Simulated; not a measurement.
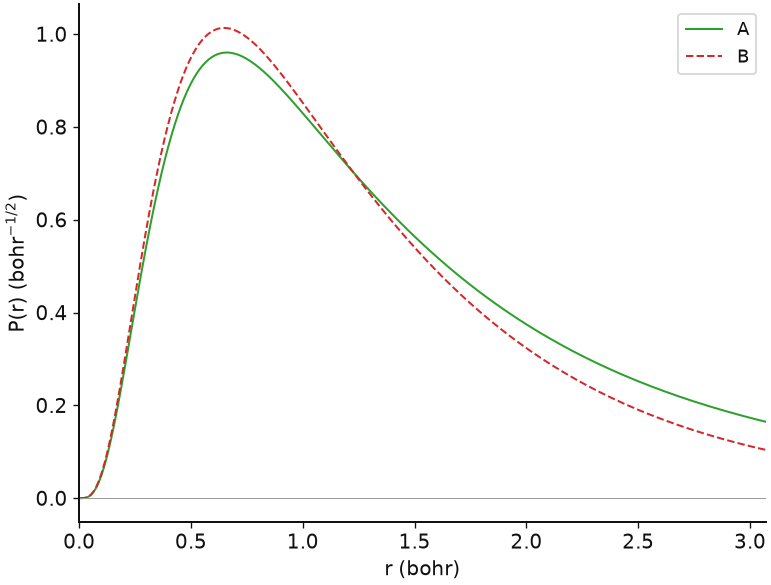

Two charge states of neodymium were computed: Nd²⁺ in [Xe] 4f3 6s1 (open shells shared over both j by 2j + 1); Nd⁺ in [Xe] 4f4 6s1 (open shells shared over both j by 2j + 1). Theory: Dirac Kohn-Sham, PBE, spin-unpolarised, spherical densities, finite nucleus (computed with the in-house radial solver).

The plot shows P(r) = r R(r) of the 4f5/2 orbital in both runs (large components where relativistic).

> Assign A and B.

A is Nd⁺ in [Xe] 4f4 6s1 (open shells shared over both j by 2j + 1) (⟨r⟩ = 1.10 bohr, eigenvalue −7.87 eV); B is Nd²⁺ in [Xe] 4f3 6s1 (open shells shared over both j by 2j + 1) (⟨r⟩ = 0.975 bohr, eigenvalue −22.9 eV). Fewer electrons screen less, so the orbital shrinks.

Of two timed runs behind this, the shorter needed 0.11 s of wall time and the longer 0.12 s, on one thread (processor not recorded).
